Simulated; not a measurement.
# Cl2GeI: atomisation energy

How much energy holds Cl2GeI together? The task is an atomisation energy, for Cl2GeI. SMILES: [Cl][Ge]([Cl])[I].

Computed with the Python package of the program. Level of theory: B3LYP/def2-TZVP.

### 1 The system

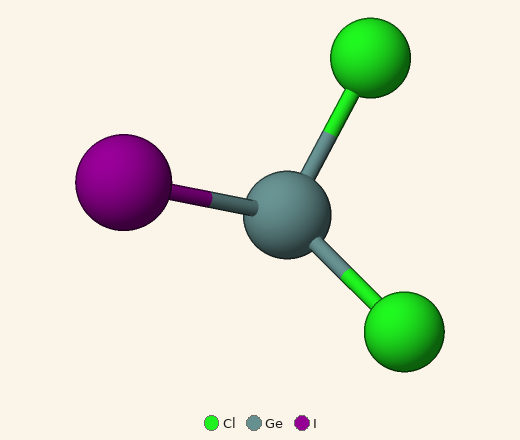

The starting structure, viewed from a chosen angle; chlorine green, germanium teal, iodine purple.

No structure file is read: the coordinates are typed or built in the script.

### 2 Script

cl2gei.py reads:

```python
"""Energy to split Cl2GeI into its atoms."""

from collections import Counter

import dft as az


def energy(molecule, charge=0, unpaired=0):
    calc = molecule.calculation().basis(gaussian="def2-TZVP").functional("B3LYP")
    if charge:
        calc = calc.charge(charge)
    if unpaired:
        calc = calc.spin("collinear", total=unpaired)
    return calc.run().report["free_energy_ev"]

geometry = (
    az.Crystal.molecule()
    .atom("Cl", (0.4498, 0.4687, 1.9931))
    .atom("Ge", (-0.3799, -0.4142, 0.1836))
    .atom("Cl", (1.1733, -1.5088, -0.8181))
    .atom("I", (-1.1877, 1.394, -1.3789))
)

# unpaired electrons of the ground-state atoms
unpaired = {"Cl": 1, "Ge": 2, "I": 1}
counts = Counter(site.symbol for site in geometry.cartesian_sites)
atom_energy = {s: energy(az.Crystal.molecule().atom(s, (0, 0, 0)), 0, unpaired[s]) for s in counts}
whole = energy(geometry, 0, 1)
for s, e in atom_energy.items():
    print(f"{s:2s} x{counts[s]}  {e:14.5f} eV")
print(f"Cl2GeI: {whole:.5f} eV")
split = sum(counts[s] * e for s, e in atom_energy.items()) - whole
print(f"atomisation energy (no zero-point term): {96.485332 * split:.1f} kJ/mol, {split / sum(counts.values()):.3f} eV an atom")
```

### 3 The input behind the calls

The engine receives this input (first run):

```yaml
crystal:
  periodic: [false, false, false]
  atoms:
    - { symbol: Cl, position_ang: [0.0, 0.0, 0.0] }
basis:
  gaussian:
    orbitals: def2-TZVP
hamiltonian:
  xc: b3lyp
magnetization:
  spin_polarized: true
  initial_magnetization: 1.0
```

### 4 The run

Started as:

```
python cl2gei.py
```

Output:

```text
Cl x2    -12521.78118 eV
Ge x1    -56517.10064 eV
I  x1     -8102.96249 eV
Cl2GeI: -89672.70488 eV
atomisation energy (no zero-point term): 876.0 kJ/mol, 2.270 eV an atom
```

Wall time 20 s (1 thread of Arm Neoverse V2, shared host); peak memory 0.66 GiB.

### 5 Inputs of later runs

The engine's inputs for the other runs:

Run 2, against run 1:

```diff
@@ -4 +4 @@
-    - { symbol: Cl, position_ang: [0.0, 0.0, 0.0] }
+    - { symbol: Ge, position_ang: [0.0, 0.0, 0.0] }
@@ -12 +12 @@
-  initial_magnetization: 1.0
+  initial_magnetization: 2.0
```

Run 3, against run 1:

```diff
@@ -4 +4 @@
-    - { symbol: Cl, position_ang: [0.0, 0.0, 0.0] }
+    - { symbol: I, position_ang: [0.0, 0.0, 0.0] }
```

Run 4, against run 1:

```diff
@@ -4 +4,4 @@
-    - { symbol: Cl, position_ang: [0.0, 0.0, 0.0] }
+    - { symbol: Cl, position_ang: [0.4498, 0.4687, 1.9931] }
+    - { symbol: Ge, position_ang: [-0.3799, -0.4142, 0.1836] }
+    - { symbol: Cl, position_ang: [1.1733, -1.5088, -0.8181] }
+    - { symbol: I, position_ang: [-1.1877, 1.394, -1.3789] }
```

### 6 Run by run

From the records of these 4 runs:

```tsv
run	system	unpaired or total moment	energy (eV)	<S²>	SCF cycles	CPU time (s)
1	Cl	1	-12521.7812	0.75	12	0.27
2	Ge	2	-56517.1006	2.00	24	1
3	I	1	-8102.9625	0.75	26	1.1
4	Cl2GeI	1	-89672.7049	0.75	19	17
```

Totals carry meaning only in balanced differences at one level of theory.

### 7 Summary of results

```
                         quantity         value
atomisation energy, no zero point  876.0 kJ/mol
                    runs compared             4
```

In words: Zero-point motion and spin-orbit terms of the atoms are left out, and both would lower it. 876.0 kJ/mol from the electronic energies, without the zero-point term. Reading the output:
- Total energies depend on the basis set; only differences at equal settings carry meaning.
- The geometry is a force-field or estimated start, not a minimum of this method, and the basis set is short of its limit. All parts are taken at fixed geometry, without zero-point energy.
- def2 sets replace the cores of elements past krypton by effective core potentials.
- The species is open-shell (spin multiplicity 2).
- b3lyp holds the VWN-RPA fit, as in Gaussian; the form of ORCA and Turbomole is b3lyp5.
- The spin-orbit lowering of heavy atoms is left out.
